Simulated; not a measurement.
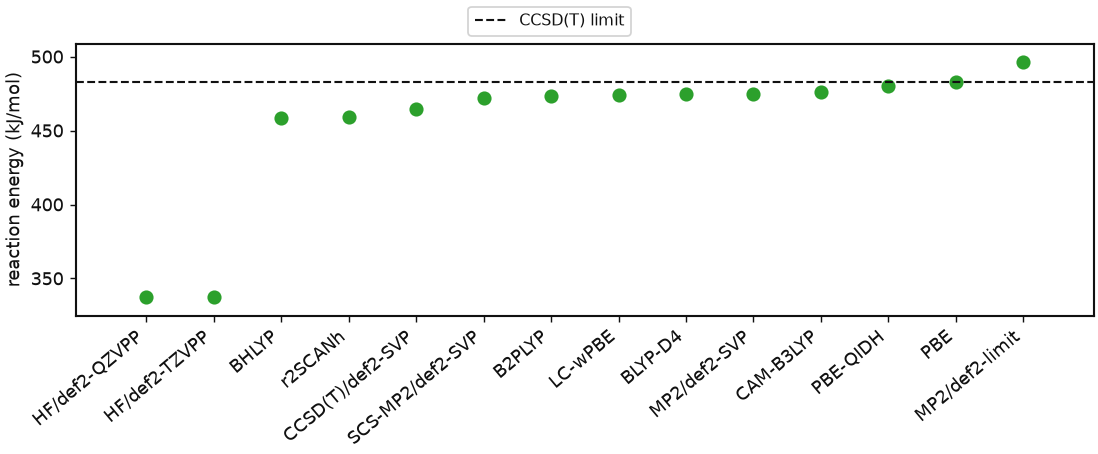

Electronic reaction energy of C₂H₉BSi₂ (CBC1[SiH2][SiH2]1) → CH₇BSi₂ (BC1[SiH2][SiH2]1) + CH₂ ([CH2]) [triplet] (SMILES in brackets) at several levels (functionals in def2-TZVPP unless a basis is named), isolated molecules at PBE0-D4 triple-zeta geometries, minima by their frequencies, no zero-point or thermal terms. The line is frozen-core CCSD(T) at the basis limit (MP2 extrapolated from triple and quadruple zeta, plus CCSD(T) less MP2 in a smaller set). B2PLYP and PBE-QIDH hold a correlation term that converges slowly with the basis, so part of the distance to the limit is basis error. No dispersion term is added to BHLYP, r2SCANh, B2PLYP, LC-wPBE, CAM-B3LYP, PBE-QIDH and PBE. The distance of CCSD(T)/def2-SVP, SCS-MP2/def2-SVP and MP2/def2-SVP to the limit includes basis error. The limit lies 11.5 kJ/mol from CCSD(T)/def2-TZVPP, so the line itself is uncertain by a part of that.

**What range do the values span, the line included?**

From 337.6 kJ/mol (HF/def2-QZVPP) to 496.2 kJ/mol (MP2/def2-limit).

**What do zero-point energy and temperature add?**

Zero-point change −29.1 kJ/mol; at 298.15 K and 1 bar the CCSD(T) limit plus thermal terms gives an enthalpy of reaction of 459.0 and a free energy of 416.9 kJ/mol (harmonic PBE0-D4 modes, ideal gas).

Note: one conformer of each flexible molecule; other spin states of the triplet species weren't compared here.
